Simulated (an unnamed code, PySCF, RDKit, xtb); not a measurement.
# C6H8O: ranking a sample of isomers

A sample of isomers of C6H8O is drawn. Aim: find which of them has the lowest free energy at 298.15 K, then its properties. The sample is small against all isomers, and the most stable one of this formula need not be in it.

Plan: many cheap relaxations first (GFN2-xTB), then density-functional screening, relaxation at B3LYP-D3(BJ)/def2-SVP, vibrations (at GFN2-xTB) and a final energy. The numbers are computed, not measured.

### Step 1. Candidates

Isomers were taken from a list of plausible structures; this is a sample, not all of them. That gives 14 candidates.

```tsv
label	SMILES	spin
c010	C=C1CC=C1CO	singlet
c035	C1=CC2(C1)COC2	singlet
c084	C=C=C(C=O)CC	singlet
c126	C=C/C(C)=C/C=O	singlet
c172	O=C1C[C@@H]2CC[C@H]12	singlet
c206	C=C1C=C[C@H](O)C1	singlet
c306	C#CC1(CO)CC1	singlet
c391	C=CO[C@@H]1C=CC1	singlet
c553	C#C/C=C\CCO	singlet
c659	C#C/C(C)=C\CO	singlet
c705	Cc1ccc(C)o1	singlet
c751	C=C(C=O)C1CC1	singlet
c799	CC#CC(=O)CC	singlet
c912	O[C@@]12[C@H]3C[C@@H]1[C@@H]2C3	singlet
```

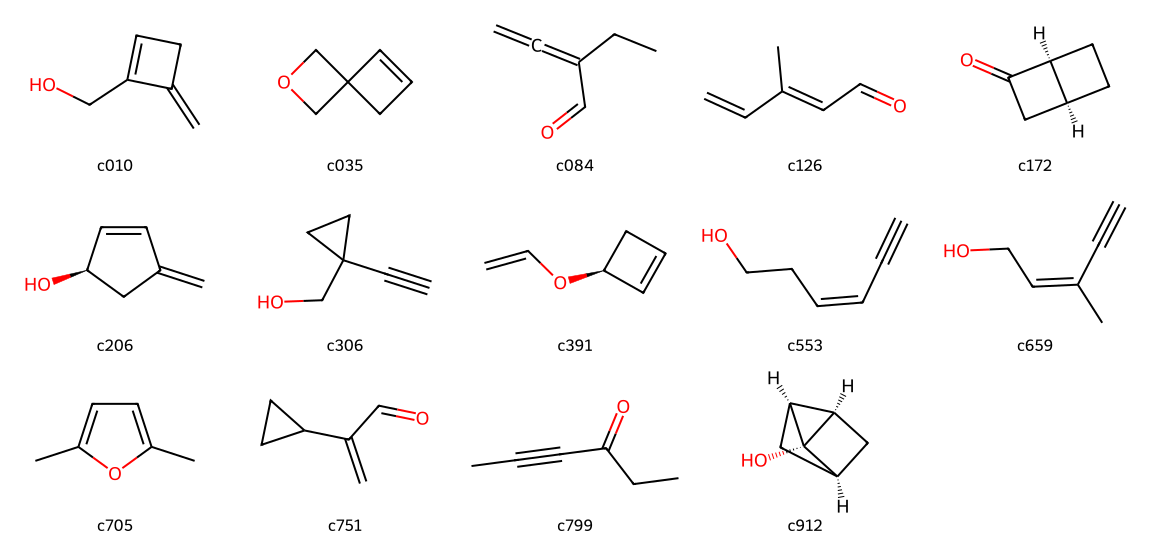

Structural formulas of the candidates.

Candidates are built by distance geometry, with a force field where one applies, in up to four conformers (letters a to d).

### Step 2. Cheap relaxation of all starts

All 29 starts are relaxed the same way. One of them, c010a (taken from a list of plausible isomers, embedded by distance geometry and MMFF94), in full:

Contents of start.xyz:

```xyz
15
c010a
C     -1.240595    -2.061696     0.471070
C     -0.421839    -0.960724     0.694841
C      0.747177    -0.706679     1.638538
C      0.778685     0.620753     0.900709
C     -0.315013     0.323666     0.074902
C     -1.063041     1.045497    -1.088766
O     -0.348862     0.815128    -2.244866
H     -1.948692    -1.967455    -0.285319
H     -1.180762    -2.931637     1.062180
H      1.596976    -1.344997     1.501070
H      0.464093    -0.676286     2.686119
H      1.401785     1.504799     0.985064
H     -2.058418     0.639504    -1.128158
H     -1.097732     2.113550    -0.865885
H     -0.090336    -0.046870    -2.290533
```

Run with:

```
$ xtb start.xyz --gfn 2 --opt
```

Standard output, cut to the lines that bear on the results:

```text
* xtb version 6.7.1
[...]
          :  # basis functions                  36          :
[...]
          :  # electrons                        38          :
[...]
          :  Hamiltonian                  GFN2-xTB          :
[...]
          :  net charge                          0          :
          :  unpaired electrons                  0          :
[...]
   *** convergence criteria satisfied after 11 iterations ***
[...]
   *** GEOMETRY OPTIMIZATION CONVERGED AFTER 23 ITERATIONS ***
[...]
   *** convergence criteria satisfied after 3 iterations ***
[...]
         ::                     SUMMARY                     ::
         :::::::::::::::::::::::::::::::::::::::::::::::::::::
         :: total energy             -20.898852544816 Eh    ::
         :: gradient norm              0.000976551867 Eh/a0 ::
         :: HOMO-LUMO gap              3.820287873635 eV    ::
         ::.................................................::
         :: SCC energy               -21.208318626543 Eh    ::
         :: -> isotropic ES            0.025921175593 Eh    ::
         :: -> anisotropic ES          0.002545455085 Eh    ::
         :: -> anisotropic XC          0.009074086945 Eh    ::
         :: -> dispersion             -0.009367870757 Eh    ::
         :: repulsion energy           0.309466081727 Eh    ::
         :: add. restraining           0.000000000000 Eh    ::
         :: total charge               0.000000000000 e     ::
         :::::::::::::::::::::::::::::::::::::::::::::::::::::
[...]
        19        2.0000           -0.3902402             -10.6190 (HOMO)
        20                         -0.2498472              -6.7987 (LUMO)
[...]
          | TOTAL ENERGY              -20.898852544816 Eh   |
          | GRADIENT NORM               0.000976551867 Eh/α |
          | HOMO-LUMO GAP               3.820287873635 eV   |
           -------------------------------------------------
[...]
```

### Step 3. Distinct minima at GFN2-xTB

29 of the 29 relaxations converged. 29 distinct structures remain, the lowest 22 here:

```tsv
label	start	SMILES after	spin	energy (kcal/mol)
c705a	drawn	Cc1ccc(C)o1	singlet	0.0
c172a	drawn	O=C1C[C@@H]2CC[C@H]12	singlet	23.3
c206a	drawn	C=C1C=C[C@H](O)C1	singlet	28.9
c206b	drawn	C=C1C=C[C@H](O)C1	singlet	30.8
c912a	drawn	O[C@@]12[C@H]3C[C@@H]1[C@@H]2C3	singlet	43.7
c799a	drawn	CC#CC(=O)CC	singlet	44.3
c799b	drawn	CC#CC(=O)CC	singlet	44.4
c126b	drawn	C=C/C(C)=C/C=O	singlet	44.9
c751a	drawn	C=C(C=O)C1CC1	singlet	45.5
c126a	drawn	C=C/C(C)=C/C=O	singlet	45.7
c751c	drawn	C=C(C=O)C1CC1	singlet	46.3
c751b	drawn	C=C(C=O)C1CC1	singlet	47.7
c035a	drawn	C1=CC2(C1)COC2	singlet	50.2
c084a	drawn	C=C=C(C=O)CC	singlet	53.3
c084b	drawn	C=C=C(C=O)CC	singlet	53.9
c010a	drawn	C=C1CC=C1CO	singlet	55.7
c010b	drawn	C=C1CC=C1CO	singlet	55.9
c391b	drawn	C=CO[C@@H]1C=CC1	singlet	56.0
c391a	drawn	C=CO[C@@H]1C=CC1	singlet	57.9
c306a	drawn	C#CC1(CO)CC1	singlet	63.2
c659c	drawn	C#C/C(C)=C\CO	singlet	63.3
c659b	drawn	C#C/C(C)=C\CO	singlet	63.6
```

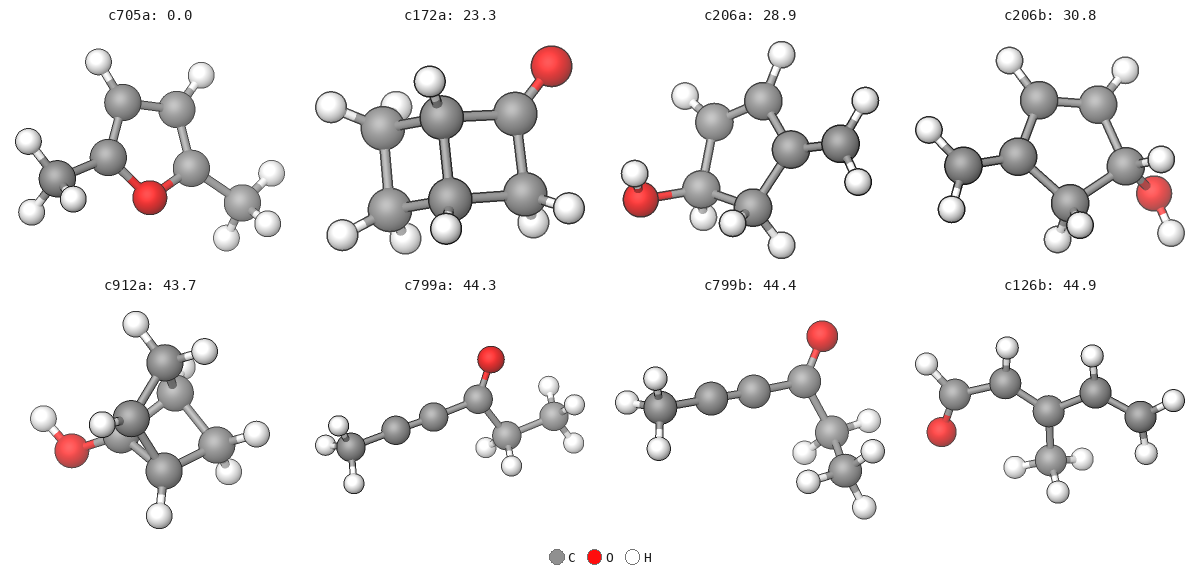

The 8 lowest minima that did not fall apart, with their GFN2-xTB energies in kcal/mol.

### Step 4. Second filter: single points

A choice of the minima (the low ones first, few conformers of a pattern, up to a cap) and the lowest that fell apart get a single point at r2SCAN-D4/def2-SVP on the tight-binding geometry, and one at HF/STO-3G for comparison. The lowest singlets are also tried as triplets at the same geometry (label ending in t). The first, c705a:

Contents of input.yaml:

```yaml
crystal:
  periodic: [false, false, false]
  atoms:
    - {symbol: C, position_ang: [-2.508485, -3.157047, -0.621814]}
    - {symbol: C, position_ang: [-1.448513, -2.256819, -0.095270]}
    - {symbol: C, position_ang: [-1.213776, -1.761324, 1.150135]}
    - {symbol: C, position_ang: [-0.051417, -0.953366, 1.046797]}
    - {symbol: C, position_ang: [0.340639, -1.010384, -0.255012]}
    - {symbol: C, position_ang: [1.478237, -0.381654, -0.977389]}
    - {symbol: O, position_ang: [-0.505583, -1.802713, -0.954469]}
    - {symbol: H, position_ang: [-2.067315, -4.058865, -1.045358]}
    - {symbol: H, position_ang: [-3.074785, -2.660002, -1.408683]}
    - {symbol: H, position_ang: [-3.183584, -3.434706, 0.181877]}
    - {symbol: H, position_ang: [-1.790708, -1.945731, 2.033336]}
    - {symbol: H, position_ang: [0.421772, -0.406495, 1.836567]}
    - {symbol: H, position_ang: [2.053293, 0.231036, -0.289637]}
    - {symbol: H, position_ang: [1.113779, 0.242336, -1.792943]}
    - {symbol: H, position_ang: [2.128230, -1.144883, -1.404234]}
basis:
  gaussian: {orbitals: def2-SVP}
hamiltonian: {xc: r2scan, dispersion: d4}
scf: {lower_state_search: off}
```

Run with:

```
$ dft run input.yaml --threads 4 --pin off --max-ram 7830MiB --events-out events.jsonl --progress --plain --runs-dir runs
```

Standard output, cut to the lines that bear on the results:

```text
Warning: RAYON_NUM_THREADS=4 ignored (pool sized by the plan → 4); use --threads N
Functional definition: r2SCAN
  name "r2SCAN"
[...]
1555 factors; their error is unknown
[...]
mean field -8388.14495131 eV, -308.2586412720 hartree, gradient 3.6e-6 eV, S^2 0.000000; 0 other end points of the search recorded, 0 dependent functions left out
reference -8388.14496282 eV, -308.2586416947 hartree; 26, 26 occupied and 112, 112 virtual orbitals, 1555 factors
Total energy: -8388.23264204 eV, -308.2618638466 hartree
Checks for a lower state left out: stability, starts, cluster_reference, orbital_swaps, neighbouring_geometries, increment
```

Run time: 1.5 s. Hardware: 4 threads of Arm Neoverse V1, shared host; peak memory 0.17 GiB.

Relative energies in kcal/mol, each column from its lowest structure that stays in one piece:

```tsv
label	SMILES	spin	GFN2-xTB	HF/STO-3G	r2SCAN-D4/def2-SVP
c705a	Cc1ccc(C)o1	singlet	0.0	0.0	0.0
c206a	C=C1C=C[C@H](O)C1	singlet	28.9	37.7	23.5
c206b	C=C1C=C[C@H](O)C1	singlet	30.8	38.8	25.0
c172a	O=C1C[C@@H]2CC[C@H]12	singlet	23.3	20.5	33.6
c705at	Cc1ccc(C)o1	triplet	–	–	89.5
c206at	C=C1C=C[C@H](O)C1	triplet	–	–	94.0
```

### Step 5. Third filter: density-functional geometries

3 candidates are relaxed at B3LYP-D3(BJ)/def2-SVP (chosen among the lowest in one piece, one conformer a pattern). The first, c705a:

Contents of input.yaml:

```yaml
crystal:
  periodic: [false, false, false]
  atoms:
    - symbol: C
      position_ang: [-2.508485, -3.157047, -0.621814]
    - symbol: C
      position_ang: [-1.448513, -2.256819, -0.095270]
    - symbol: C
      position_ang: [-1.213776, -1.761324, 1.150135]
    - symbol: C
      position_ang: [-0.051417, -0.953366, 1.046797]
    - symbol: C
      position_ang: [0.340639, -1.010384, -0.255012]
    - symbol: C
      position_ang: [1.478237, -0.381654, -0.977389]
    - symbol: O
      position_ang: [-0.505583, -1.802713, -0.954469]
    - symbol: H
      position_ang: [-2.067315, -4.058865, -1.045358]
    - symbol: H
      position_ang: [-3.074785, -2.660002, -1.408683]
    - symbol: H
      position_ang: [-3.183584, -3.434706, 0.181877]
    - symbol: H
      position_ang: [-1.790708, -1.945731, 2.033336]
    - symbol: H
      position_ang: [0.421772, -0.406495, 1.836567]
    - symbol: H
      position_ang: [2.053293, 0.231036, -0.289637]
    - symbol: H
      position_ang: [1.113779, 0.242336, -1.792943]
    - symbol: H
      position_ang: [2.128230, -1.144883, -1.404234]
basis:
  gaussian:
    orbitals: def2-SVP
scf:
  lower_state_search: off
total_charge: 0
relax:
  f_tol: 0.006
hamiltonian:
  xc: {name: B3LYP}
  dispersion: d3bj
```

Run with:

```
$ dft run input.yaml --threads 4 --pin off --max-ram 7830MiB --events-out events.jsonl --progress --plain --runs-dir runs
```

Standard output, cut to the lines that bear on the results:

```text
Warning: RAYON_NUM_THREADS=4 ignored (pool sized by the plan → 4); use --threads N
[...]
Functional definition: B3LYP
  name "B3LYP"
[...]
1583 factors; integrals over basis functions are off by at most 2.7e-4 eV
[...]
mean field -8393.13884995 eV, -308.4421636619 hartree, gradient 3.8e-6 eV, S^2 0.000000; 0 other end points of the search recorded, 0 dependent functions left out
[...]
Atom 11 at     0.441062    -0.379758     1.868404 Å, force     0.000507     0.000434     0.000841 eV/Å
Atom 12 at     2.084927     0.234284    -0.321307 Å, force     0.000201    -0.000468    -0.000651 eV/Å
Atom 13 at     1.108430     0.246726    -1.815179 Å, force     0.000178    -0.000113     0.000677 eV/Å
Atom 14 at     2.126546    -1.158902    -1.435934 Å, force    -0.000730     0.000540     0.000047 eV/Å
Dipole moment:    -0.000706     0.002551     0.012004 e Å
Checks for a lower state left out: stability, starts, cluster_reference, orbital_swaps, neighbouring_geometries, increment
```

Run time: 12 s. Hardware: 4 threads of Arm Neoverse V1, shared host; peak memory 0.35 GiB.

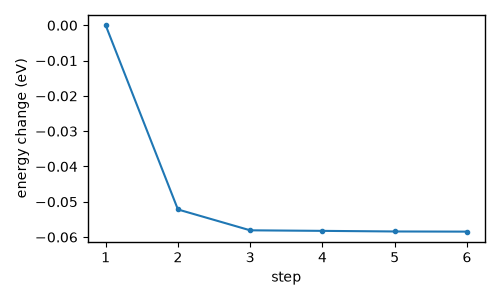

Energy along the run, all evaluated steps.

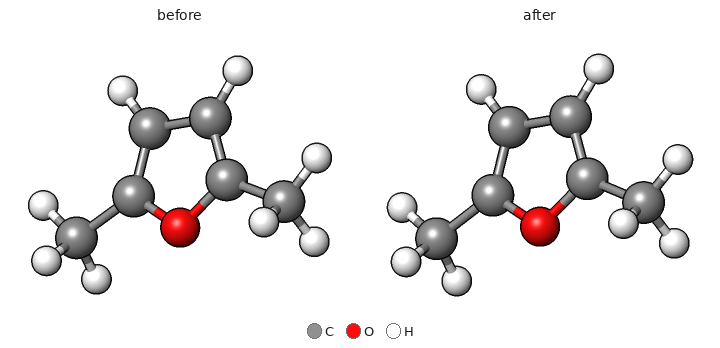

Before and after, at one scale.

After the run. Bond lengths: C1–C2 1.486 Å, C2–C3 1.367 Å, C3–C4 1.437 Å, C4–C5 1.367 Å, C5–C6 1.486 Å, C2–O7 1.366 Å, C5–O7 1.366 Å, C1–H8 1.103 Å, C1–H9 1.103 Å, C1–H10 1.099 Å, C3–H11 1.088 Å, C4–H12 1.088 Å, C6–H13 1.099 Å, C6–H14 1.103 Å, C6–H15 1.103 Å. Some angles: C1–C2–C3 133.7°, C1–C2–O7 117.0°, C3–C2–O7 109.3°, C2–C3–C4 106.5°, C3–C4–C5 106.5°, C4–C5–C6 133.7°, C4–C5–O7 109.3°, C6–C5–O7 117.0°, C2–O7–C5 108.3°, C2–C1–H8 111.5°.

### Step 6. The relaxed candidates

```tsv
label	spin	r2SCAN-D4/def2-SVP (kcal/mol)	B3LYP-D3(BJ)/def2-SVP, relaxed (kcal/mol)	time
c705a	singlet	0.0	0.0	12 s
c206a	singlet	23.5	21.4	14 s
c172a	singlet	33.6	32.8	28 s
```

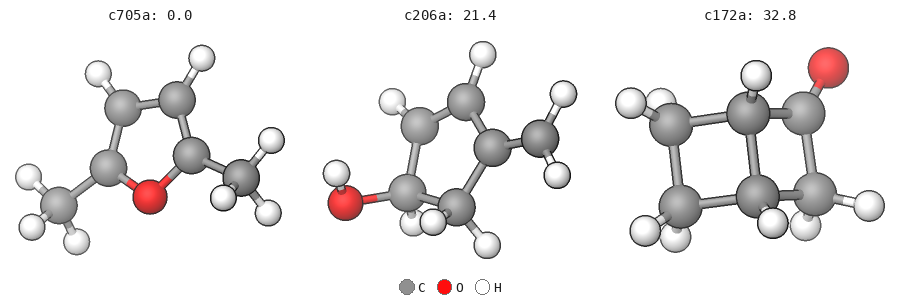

The relaxed structures, with energies at B3LYP-D3(BJ)/def2-SVP in kcal/mol.

### Step 7. Are they minima? Harmonic frequencies

The lowest few in one piece go on as finalists. In this search the thermal terms come from GFN2-xTB at its own nearest minimum. The first, c705a:

Contents of start.xyz:

```xyz
15
c705a
C     -2.502632    -3.157881    -0.635815
C     -1.461518    -2.260046    -0.070728
C     -1.223318    -1.759923     1.179133
C     -0.047097    -0.940278     1.074091
C      0.350967    -0.997204    -0.232553
C      1.475001    -0.387943    -0.990645
O     -0.506503    -1.798548    -0.931407
H     -2.057452    -4.069519    -1.069186
H     -3.073534    -2.659544    -1.437599
H     -3.206216    -3.458878     0.152575
H     -1.816880    -1.953203     2.070053
H      0.441062    -0.379758     1.868404
H      2.084927     0.234284    -0.321307
H      1.108430     0.246726    -1.815179
H      2.126546    -1.158902    -1.435934
```

Run with:

```
$ xtb start.xyz --gfn 2 --ohess tight
```

Standard output, cut to the lines that bear on the results:

```text
[...]
         ::                     SUMMARY                     ::
         :::::::::::::::::::::::::::::::::::::::::::::::::::::
         :: total energy             -20.987607785444 Eh    ::
         :: gradient norm              0.000047675495 Eh/a0 ::
         :: HOMO-LUMO gap              4.617902244197 eV    ::
         ::.................................................::
         :: SCC energy               -21.296932328866 Eh    ::
         :: -> isotropic ES            0.012396545466 Eh    ::
         :: -> anisotropic ES          0.003104994467 Eh    ::
         :: -> anisotropic XC          0.007733254902 Eh    ::
         :: -> dispersion             -0.009240961615 Eh    ::
         :: repulsion energy           0.309324543423 Eh    ::
         :: add. restraining           0.000000000000 Eh    ::
         :: total charge               0.000000000000 e     ::
         :::::::::::::::::::::::::::::::::::::::::::::::::::::
[...]
          | TOTAL ENERGY              -20.987607785444 Eh   |
          | TOTAL ENTHALPY            -20.856541593688 Eh   |
          | TOTAL FREE ENERGY         -20.895946834759 Eh   |
          | GRADIENT NORM               0.000047743831 Eh/α |
[...]
```

### Step 8. Zero-point energy and free-energy terms

As xtb prints them, at 298.15 K, with its own treatment of low modes:

```tsv
label	SMILES	spin	lowest mode (cm⁻¹)	zero-point (kcal/mol)	G − E (kcal/mol)
c705a	Cc1ccc(C)o1	singlet	60	77.0	57.5
c206a	C=C1C=C[C@H](O)C1	singlet	48	76.7	57.6
c172a	O=C1C[C@@H]2CC[C@H]12	singlet	81	78.3	59.5
```

### Step 9. The final energy

Each finalist gets a single point at CCSD(T)/def2-SVP + MP2/def2-TZVPP - MP2/def2-SVP.

c705a, CCSD(T)/def2-SVP:

Contents of input.yaml:

```yaml
crystal:
  periodic: [false, false, false]
  atoms:
    - {symbol: C, position_ang: [-2.502632, -3.157881, -0.635815]}
    - {symbol: C, position_ang: [-1.461518, -2.260046, -0.070728]}
    - {symbol: C, position_ang: [-1.223318, -1.759923, 1.179133]}
    - {symbol: C, position_ang: [-0.047097, -0.940278, 1.074091]}
    - {symbol: C, position_ang: [0.350967, -0.997204, -0.232553]}
    - {symbol: C, position_ang: [1.475001, -0.387943, -0.990645]}
    - {symbol: O, position_ang: [-0.506503, -1.798548, -0.931407]}
    - {symbol: H, position_ang: [-2.057452, -4.069519, -1.069186]}
    - {symbol: H, position_ang: [-3.073534, -2.659544, -1.437599]}
    - {symbol: H, position_ang: [-3.206216, -3.458878, 0.152575]}
    - {symbol: H, position_ang: [-1.816880, -1.953203, 2.070053]}
    - {symbol: H, position_ang: [0.441062, -0.379758, 1.868404]}
    - {symbol: H, position_ang: [2.084927, 0.234284, -0.321307]}
    - {symbol: H, position_ang: [1.108430, 0.246726, -1.815179]}
    - {symbol: H, position_ang: [2.126546, -1.158902, -1.435934]}
basis:
  gaussian: {orbitals: def2-SVP}
magnetization: {spin_polarized: false, initial_magnetization: 0}
correlation: {method: ccsd_t, frozen_orbitals: {O: 1, C: 1, H: 0}}
```

Run with:

```
$ dft run input.yaml --threads 4 --pin off --max-ram 7830MiB --events-out events.jsonl --progress --plain --runs-dir runs
```

Standard output, cut to the lines that bear on the results:

```text
Warning: RAYON_NUM_THREADS=4 ignored (pool sized by the plan → 4); use --threads N
Functional definition: HF
  name "HF"
[...]
1426 factors; integrals over basis functions are off by at most 1.3e-3 eV
[...]
mean field -8339.86552329 eV, -306.4844050171 hartree, gradient 9.0e-7 eV, S^2 0.000000; 0 other end points of the search recorded, 0 dependent functions left out; unrestricted orbitals would lower it
7 core orbitals not correlated: weight in the atoms' cores, before any rotation towards them, 1.000 or more for the frozen orbitals, at most 0.000 for the correlated occupied ones
reference -8339.86552329 eV, -306.4844050171 hartree; 19, 19 occupied and 112, 112 virtual orbitals, 1426 factors
second order -26.98817832 eV of doubles, -0.00000000 eV of singles
cycle   1  -27.49355523 eV  change   -5.1e-1 eV  update   1.2e-1
[...]
cycle   9  -28.40651353 eV  change   -1.3e-5 eV  update   3.4e-5
perturbative correction -1.06633712 eV, -0.0391871663 hartree
Total energy: -8369.33837394 eV, -307.5675123011 hartree
```

It took 25 s on 4 threads of Arm Neoverse V1, shared host; peak memory 1.2 GiB.

### Step 10. c705a at MP2/def2-TZVPP

Changes to input.yaml since step 9:

```diff
@@ -19,4 +19,7 @@
 basis:
-  gaussian: {orbitals: def2-SVP}
-magnetization: {spin_polarized: false, initial_magnetization: 0}
-correlation: {method: ccsd_t, frozen_orbitals: {O: 1, C: 1, H: 0}}
+  gaussian:
+    orbitals: def2-TZVPP
+total_charge: 0
+correlation:
+  method: mp2
+  frozen_orbitals: {O: 1, C: 1, H: 0}
```

Run with:

```
$ dft run input.yaml --threads 4 --pin off --max-ram 7830MiB --events-out events.jsonl --progress --plain --runs-dir runs
```

Standard output, cut to the lines that bear on the results:

```text
Warning: RAYON_NUM_THREADS=4 ignored (pool sized by the plan → 4); use --threads N
[... 2 set-up lines as earlier in the session ...]
[...]
1978 factors; integrals over basis functions are off by at most 8.0e-4 eV
[...]
mean field -8349.18046938 eV, -306.8267229719 hartree, gradient 5.7e-6 eV, S^2 0.000000; 0 other end points of the search recorded, 0 dependent functions left out; unrestricted orbitals would lower it
[...]
7 core orbitals not correlated: weight in the atoms' cores, before any rotation towards them, 1.000 or more for the frozen orbitals, at most 0.000 for the correlated occupied ones
reference -8349.18046938 eV, -306.8267229719 hartree; 19, 19 occupied and 303, 303 virtual orbitals, 1978 factors
second order -33.06715773 eV of doubles, -0.00000000 eV of singles
Total energy: -8382.24762711 eV, -308.0419186049 hartree
```

Wall time 8.4 s (4 threads of Arm Neoverse V1, shared host); peak memory 1.1 GiB.

[end of part 1 of 2]
